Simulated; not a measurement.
# Electron transmission: Sb chain with a Na atom on top of one atom

The transmission of a Sb chain with a Na atom on top of one atom, at zero bias (PBE). The grey steps count the channels that the perfect lead has open at each energy, the most that could pass. The atoms stand where they were built, without relaxation. Spin–orbit coupling is left out. Both spins are treated alike.

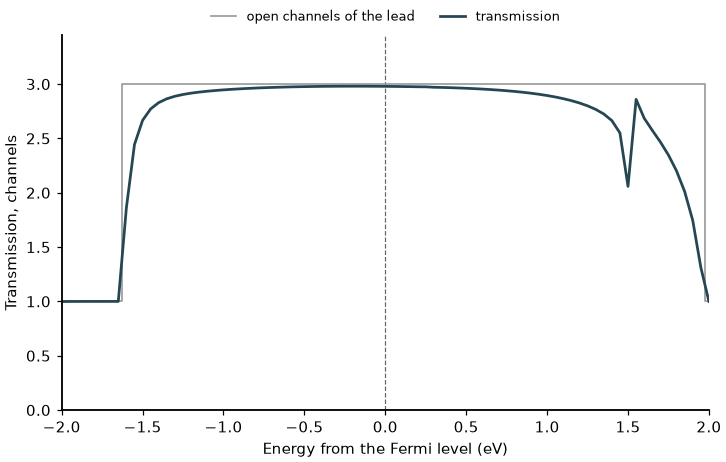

At the Fermi level the lead offers three channels for each spin, of which 2.98 get through. That makes a conductance of 2.98 G₀ (G₀ = 2e²/h). From −1.4 to 1.1 eV over 95 % of what the lead offers passes. The leads are straight, evenly spaced chains, which a free chain of such atoms needn't be.

Unless a measurement is named, the values are calculated.

Cost of the run (SCF and transmission, PBE, NaSb9, 10 atoms, k-mesh 1×1×3, cutoff 420 eV): 2 min of wall time on 2 threads of Arm Neoverse V2, shared host.
